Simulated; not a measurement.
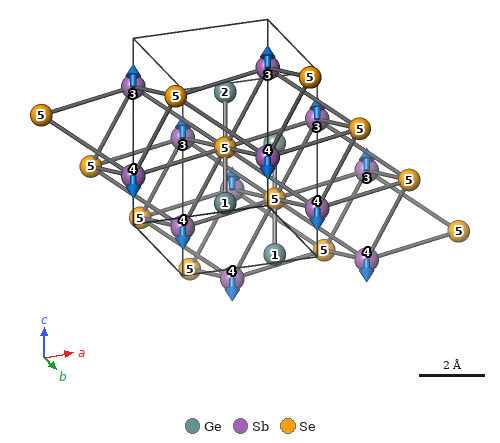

A relaxation of solid Ge₂Sb₂Se (a generated structure, set up in P4/mmm) (coarse preliminary run). The starting structure is drawn; blue arrows show the displacements (the part carried along by the change of the cell is left out), at their true length.

A ball-and-stick model of the cell of the calculation, repeated 1 × 2 × 1 with one cell outlined, seen from a free direction.

Method: DFT PBE, scalar-relativistic, plane waves, PAW. Settings: plane-wave cutoff 420 eV; k-point mesh 4 × 4 × 4; occupations gaussian; smearing width 0.1 eV; no spin polarisation; cell and atoms relaxed; force threshold 0.04 eV/Å; at most 70 steps.

Atoms of which element are displaced furthest, and by how much?

Antimony: up to 0.77 Å, against 0.05 Å for germanium.

Describe the change and its energy.

After 13 accepted moves (17 points after the start) the energy has fallen by 1518 meV per atom. Largest force component: 14 eV/Å at the start, 0.0049 eV/Å at the end. Pressure: 25.77 GPa at the start and −0.01 GPa at the end. The line search rejected the trial steps at points 13, 15 of the run, counted from 0. The SCF was repeated twice at an unchanged geometry on a basis and grid sized afresh for the cell, which shifted the energy by 21.2 meV per atom at most. The largest moves relative to the cell, 0.77 Å, are those of Sb3 and Sb4. Sb3 goes along +c. Largest moves by element: Sb 0.77 Å, Ge 0.05 Å. Se stays in place. The volume changes by +15.1 %, with a = b 4.445 → 4.135 Å (−7.0 %), c 6.246 → 8.308 Å (+33.0 %). Near-neighbour distances that change, for instance: Ge1–Ge2 2.511 → 3.442 Å, Ge1–Se5 1.868 → 2.433 Å, Sb3–Se5 3.482 → 4.025 Å, Sb3–Sb4 3.248 → 2.776 Å. The space group stays P4/mmm (No. 123). Cost: 84 s on 1 thread of Intel(R) Xeon(R) 6975P-C (Granite Rapids) (shared host), peak memory 0.52 GiB.

Limits of the set-up: without a dispersion correction the spacing of layers or molecules that only dispersion holds together is unreliable.
